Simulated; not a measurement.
# GaP: single-point calculation

System: GaP (slab, 8 atoms in the cell).
Method: DFT PBE+D3(BJ), scalar-relativistic, plane waves, PAW, PAW set soft_1, no spin polarisation.

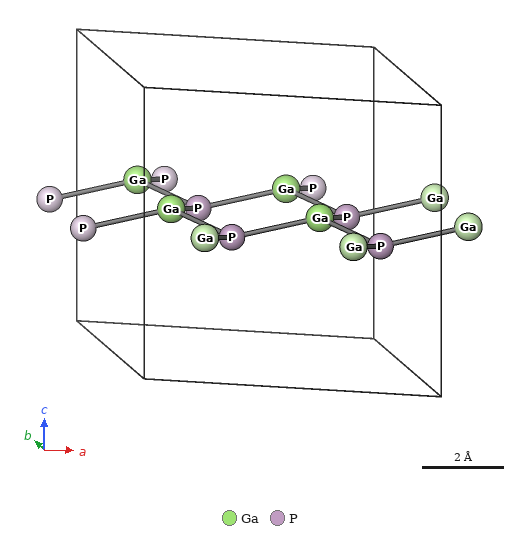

The input geometry (ball-and-stick view of the cell of the calculation, with the vacuum cut short, seen slightly off an axis; neighbours outside the cell are drawn fainter). An atom can appear more than once, as a periodic image. Near neighbours in the periodic cell (some may lie outside the picture): Ga has 3 P at 2.28 Å; P has 3 Ga at 2.28 Å.

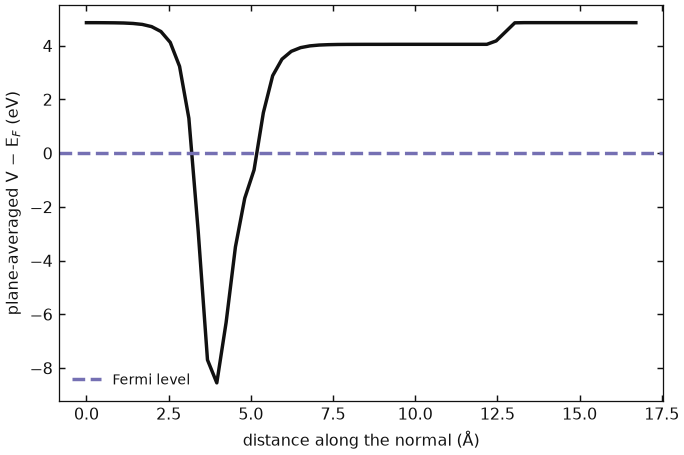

Plane average of the electrostatic potential energy of an electron across the cell, from the Fermi level. The vacuum level lies 4.05 eV above the Fermi level on the upper side and 4.86 eV on the lower.

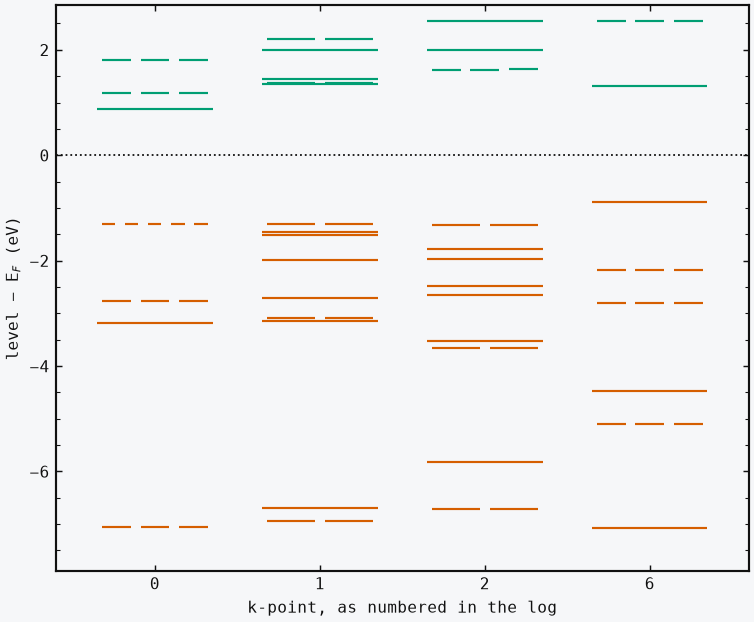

Kohn–Sham levels near the Fermi level (dotted) at the few k-points that the log prints; levels within 0.02 eV of each other stand side by side. Among these points the highest filled and lowest empty levels are 1.76 eV apart, which is the gap on the mesh.

The input that produced these results follows, with the program's output.

## Input file
```yaml
crystal:
  lattice:
    - [7.7624158695, 0.0, 0.0]
    - [-3.8812079347, 6.7224493377, 0.0]
    - [0.0, 0.0, 16.9968054313]
  atoms:
    - { symbol: Ga, position: [0.1666666667, 0.3333333333, 0.2586842245] }
    - { symbol: Ga, position: [0.1666666667, 0.8333333333, 0.2586842245] }
    - { symbol: Ga, position: [0.6666666667, 0.3333333333, 0.2586842245] }
    - { symbol: Ga, position: [0.6666666667, 0.8333333333, 0.2586842245] }
    - { symbol: P, position: [0.3333333333, 0.1666666667, 0.2353383414] }
    - { symbol: P, position: [0.3333333333, 0.6666666667, 0.2353383414] }
    - { symbol: P, position: [0.8333333333, 0.1666666667, 0.2353383414] }
    - { symbol: P, position: [0.8333333333, 0.6666666667, 0.2353383414] }
basis:
  ecutwfc: 420
kpoints:
  mp_grid: { grid: [6, 6, 1] }
hamiltonian:
  xc: pbe
  pseudopotentials: { kind: paw, paw: { folder: soft_1 } }
  dispersion: d3bj
scf:
  occupations: { method: gaussian, width: 0.05 }
output:
  forces: true
  eigenvalues: true
efield:
  axis: 3
  dipole_correction: true
  ramp_width: 0.04
```

Launched with:
```bash
dft run input.yaml --threads 1 --pin off --max-ram 3072MiB --backend cpu --events-out ev --progress --plain --runs-dir out
```

## Output
```
Engine: dft, aarch64-unknown-linux-gnu
Pseudopotentials: kind: paw
Pseudopotential: Ga, paw, valence charge 13, recommended cutoff 420 eV (normal), [file]
Pseudopotential: P, paw, valence charge 5, recommended cutoff 420 eV (normal), [file]
Functional definition: PBE
  parameter kappa = 0.804
  parameter beta = 0.06672455060314922
  exchange = pbe_x(kappa = kappa, mu = beta*pi^2/3)
  correlation = pbe_c(beta = beta)
Crystal: 8 atoms, lattice volume = 886.935 Å³
Basis set: ecut = 420 eV, 17271 PW (Γ), exchange–correlation on 108×108×240 points (8 copies of the dense FFT grid, shifted against one another)
Bands: 44, of which v1, the nominal top of the filled ones, is band 36 counted from 1 (35 counted from 0)
Symmetry: 24 space group operations
Space group: P3m1 (ITA 156), of the structure as read, at distance tolerance 9.6e-5 Å
k-points: 7 of 36 (time reversal used)
Non-local potential: Ga, projectors of the file, l = 0: 2, l = 1: 2, l = 2: 3, l = 3: 1
Non-local potential: P, projectors of the file, l = 0: 2, l = 1: 2, l = 2: 1
PAW form: soft (Blöchl's): semilocal exchange-correlation on the pseudo side does not see the compensation charge
PAW one-centre angular grid: Ga, 590 points (default); XC on 64 Gauss nodes
PAW one-centre angular grid: P, 110 points (default); XC on 64 Gauss nodes
Initial density: superposition of atomic densities (neutral atoms: chi_scale 0, normalization atom)
Initial wavefunctions: pseudopotential atomic-orbital guess
Functional: x = pbe(κ = 0.804, μ = 0.2195149727645171), c = pbe(β = 0.06672455060314922)
SCF iter   1: F=—  HF=-18157.691326 eV  |F-HF|=—  |Δ(HF+E_count)|=         —  Δρ=2.19e-2  dr2=7.00e0  ethr=3.10e-3  p=-0.000 e·Å  D=-7.85e-6 V/Å  ΔV_dip=0.00 eV  dr2_dipole=1.60e-1  V_vac-E_F(+/−)=6.04/6.04 eV  ⟨swp⟩=10.4  Hψ=1618  notcnv=0
efield: sawtooth ramp at fractional position 0.7270 (placed from the atoms, in the widest stretch of the axis that holds none; the zero of the levels goes with the place), width 0.0400; the density the first Hamiltonian is built on has a dipole p = -0.000 e·Å; the dipole correction subtracts the counter field D = -7.85e-6 V/Å, which shifts the + side's vacuum level by +0.00 eV against the − side's; the planar-averaged density in the ramp window peaks in size at 4.5e-6 e/Å³
preconditioner: auto → Resta (q_TF=auto, 1.795 Å⁻¹)  ε∞=1.7  [insulator: Δε(μ)=2.011 eV  Ē_g=12.927 eV  σ=0.050 eV  W_gap=1.00  n_scr=92 (ndim 8)  ℏωp=10.6 eV  f_vac=0.702  D(μ)=0.00/eV (n_scr^D=0)  ε∞_Penn≈1.7  vacuum switching on, ρ_ref=1.2e-2 e/Å³]
SCF iter   2: F=—  HF=-18156.005428 eV  |F-HF|=—  |Δ(HF+E_count)|=    1.69e0  Δρ=1.01e-2  dr2=1.05e0  ethr=3.10e-3  p=0.414 e·Å  D=8.45e-2 V/Å  ΔV_dip=-1.44 eV  dr2_dipole=9.36e-2  V_vac-E_F(+/−)=4.18/5.62 eV  ⟨swp⟩=3.1  Hψ=670  notcnv=0  defer=15
SCF iter   3: F=—  HF=-18155.840872 eV  |F-HF|=—  |Δ(HF+E_count)|=   1.65e-1  Δρ=4.89e-3  dr2=2.40e-1  ethr=1.46e-3  p=0.133 e·Å  D=2.71e-2 V/Å  ΔV_dip=-0.46 eV  dr2_dipole=1.77e-2  V_vac-E_F(+/−)=4.52/4.98 eV  ⟨swp⟩=4.0  Hψ=687  notcnv=0  defer=15
SCF iter   4: F=—  HF=-18155.811046 eV  |F-HF|=—  |Δ(HF+E_count)|=   2.98e-2  Δρ=1.62e-3  dr2=2.00e-2  ethr=3.33e-4  p=0.244 e·Å  D=4.98e-2 V/Å  ΔV_dip=-0.85 eV  dr2_dipole=4.67e-4  V_vac-E_F(+/−)=4.13/4.98 eV  ⟨swp⟩=3.0  Hψ=455  notcnv=0  defer=15
SCF iter   5: F=—  HF=-18155.811654 eV  |F-HF|=—  |Δ(HF+E_count)|=   6.08e-4  Δρ=4.05e-4  dr2=8.27e-4  ethr=2.78e-5  p=0.229 e·Å  D=4.67e-2 V/Å  ΔV_dip=-0.79 eV  dr2_dipole=1.46e-5  V_vac-E_F(+/−)=4.07/4.87 eV  ⟨swp⟩=3.0  Hψ=608  notcnv=0  defer=15
SCF iter   6: F=—  HF=-18155.811649 eV  |F-HF|=—  |Δ(HF+E_count)|=   4.25e-6  Δρ=1.20e-4  dr2=1.00e-4  ethr=1.15e-6  p=0.232 e·Å  D=4.74e-2 V/Å  ΔV_dip=-0.81 eV  dr2_dipole=5.03e-8  V_vac-E_F(+/−)=4.06/4.86 eV  ⟨swp⟩=2.0  Hψ=545  notcnv=0  defer=15
SCF iter   7: F=—  HF=-18155.811750 eV  |F-HF|=—  |Δ(HF+E_count)|=   1.01e-4  Δρ=1.99e-5  dr2=3.26e-6  ethr=1.39e-7  p=0.232 e·Å  D=4.74e-2 V/Å  ΔV_dip=-0.81 eV  dr2_dipole=6.10e-8  V_vac-E_F(+/−)=4.05/4.86 eV  ⟨swp⟩=2.0  Hψ=405  notcnv=0  defer=15
SCF iter   8: F=—  HF=-18155.811702 eV  |F-HF|=—  |Δ(HF+E_count)|=   4.79e-5  Δρ=4.25e-6  dr2=1.75e-7  ethr=4.53e-9  p=0.233 e·Å  D=4.75e-2 V/Å  ΔV_dip=-0.81 eV  dr2_dipole=5.39e-9  V_vac-E_F(+/−)=4.05/4.86 eV  ⟨swp⟩=2.7  Hψ=599  notcnv=0  defer=15
SCF iter   9: F=-18155.811703 eV  HF=-18155.811703 eV  |F-HF|=9.02e-10  |Δ(HF+E_count)|=   1.58e-7  Δρ=4.50e-7  dr2=1.68e-9  ethr=1.39e-10  p=0.233 e·Å  D=4.75e-2 V/Å  ΔV_dip=-0.81 eV  dr2_dipole=8.95e-11  V_vac-E_F(+/−)=4.05/4.86 eV  ⟨swp⟩=15.3  Hψ=1633  notcnv=0
SCF 1 converged in 9 iterations: F = -18155.811703 eV  dr2 = 1.68e-9
  greatest PAW one-centre occupation: 0.995 electrons in one spin orbital (limit 2), on the Ga atom at site 3 (counted from 0), in its partial waves of l = 2
SCF converged after 9 iterations
Free energy (F): -18155.811703 eV
Harris-Foulkes:  -18155.811703 eV  (|F-HF|=9.02e-10)
Internal energy: -18155.811703 eV  (E = F + TS)
E sigma→0 (E₀):  -18155.811703 eV
Fermi energy:    -2.260488 eV
Dipole field:    D = 0.047477 V/Å  (p = 0.232710 e·Å, saw-weighted, corrected)
Work function:   Φ+ = 4.0531 eV   Φ− = 4.8601 eV
Levels:          The Fermi level and band energies are counted from a zero that moves with the ramp; work functions are not
--- Per-component energies (eV) ---
  E_band       = -941.937860
  E_kinetic    = 714.732387
  E_local      = -26639.990748  (includes V_loc(G=0)·N_el)
  E_nonlocal   = -245.053769
  E_hartree    = 13669.687887
  E_xc         = -540.568366
  E_vxc        = -461.482366  (∫ρ·V_xc dr)
  E_paw        = -10193.405371  (= ΣΔE_a)
  E_vpaw       = -1649.227247  (= ΣTr[D̂ρ^β])
  E_aug_tail   = -0.000855  (compensation charges beyond the density's cutoff)
  E_efield     = 0.005524  (sawtooth field / dipole correction)
  E_vefield    = -0.290379  (∫n·V_field dr)
  E_ewald      = 5079.817243
  E_disp       = -1.035634  (pairwise vdW)
  E_smearing   = -0.000000  (= −TS)
  E_closure    = -0.000000  (closes the sum)
  Σ components = -18155.811703   (vs F -18155.811703, Δ=0.00e0)
--- Forces (eV/Å), atoms counted from 1 ---
  atom   1  Ga     0.00000000    -0.00000000    -0.00156530
  atom   2  Ga     0.00000000    -0.00000000    -0.00156530
  atom   3  Ga     0.00000000    -0.00000000    -0.00156530
  atom   4  Ga     0.00000000    -0.00000000    -0.00156530
  atom   5  P     -0.00000000     0.00000000     0.00157433
  atom   6  P     -0.00000000     0.00000000     0.00157433
  atom   7  P     -0.00000000     0.00000000     0.00157433
  atom   8  P     -0.00000000     0.00000000     0.00157433
  max |Σ_I F_I| component: 3.61e-5 eV/Å
--- Band table (eV; the first three rows and the last of 7) ---
  k-point 0: bands = ["-17.6508", "-17.6203", "-17.6203", "-17.6203", "-17.5313", "-17.5313", "-17.5313", "-17.5212", "-17.5212", "-17.4973", "-17.4973", "-17.4973", "-17.4737", "-17.4737", "-17.4737", "-17.4587", "-17.4587", "-17.4296", "-17.4296", "-17.4296", "-14.1651", "-12.4540", "-12.4540", "-12.4540", "-9.3096", "-9.3096", "-9.3096", "-5.4403", "-5.0355", "-5.0355", "-5.0355", "-3.5723", "-3.5723", "-3.5713", "-3.5713", "-3.5713", "-1.3811", "-1.0740", "-1.0740", "-1.0740", "-0.4611", "-0.4611", "-0.4611", "0.6367"]
  k-point 1: bands = ["-17.6471", "-17.6204", "-17.6167", "-17.6167", "-17.5330", "-17.5330", "-17.5320", "-17.5230", "-17.5187", "-17.4982", "-17.4982", "-17.4980", "-17.4730", "-17.4730", "-17.4730", "-17.4598", "-17.4577", "-17.4325", "-17.4317", "-17.4317", "-14.0935", "-12.6638", "-12.4706", "-12.4706", "-9.2057", "-9.2057", "-8.9540", "-5.4076", "-5.3528", "-5.3528", "-4.9626", "-4.2504", "-3.7839", "-3.7124", "-3.5683", "-3.5683", "-0.9125", "-0.8864", "-0.8864", "-0.8091", "-0.2565", "-0.0627", "-0.0627", "0.7245"]
  k-point 2: bands = ["-17.6378", "-17.6221", "-17.6085", "-17.6085", "-17.5373", "-17.5373", "-17.5329", "-17.5275", "-17.5124", "-17.5005", "-17.4999", "-17.4999", "-17.4713", "-17.4713", "-17.4706", "-17.4629", "-17.4545", "-17.4398", "-17.4361", "-17.4361", "-13.8811", "-13.1017", "-12.5025", "-12.5025", "-8.9695", "-8.9695", "-8.0857", "-5.9171", "-5.9171", "-5.7916", "-4.9043", "-4.7513", "-4.2244", "-4.0472", "-3.5841", "-3.5841", "-0.6359", "-0.6359", "-0.6231", "-0.2596", "0.2835", "0.8276", "1.0542", "1.0542"]
  k-point 6: bands = ["-17.6211", "-17.6211", "-17.6211", "-17.5928", "-17.5438", "-17.5351", "-17.5351", "-17.5351", "-17.5032", "-17.5032", "-17.5032", "-17.5017", "-17.4694", "-17.4678", "-17.4678", "-17.4678", "-17.4459", "-17.4459", "-17.4459", "-17.4397", "-13.3409", "-13.3409", "-13.3409", "-12.0960", "-9.3247", "-7.3541", "-7.3541", "-7.3541", "-6.7378", "-5.0728", "-5.0728", "-5.0728", "-4.4449", "-4.4449", "-4.4449", "-3.1409", "-0.9564", "0.2768", "0.2768", "0.2768", "1.3347", "1.3347", "1.3347", "1.8303"]
```

## Summary

| quantity | value |
| --- | --- |
| outcome | converged |
| electrons treated | 72 |
| free energy | −18155.8117 eV |
| work function, top face | 4.05 eV |
| work function, bottom face | 4.86 eV |
| Fermi energy | −2.260 eV |
| gap on the k-point mesh | 1.76 eV |
| work function (upper face) | 4.05 eV |
| largest force (length of the vector) | 0.002 eV/Å |
| hardware | 1 thread of Arm Neoverse V2, 24 GiB of memory available, shared host |
| wall time | 23 s |
| peak memory | 0.8 GiB |
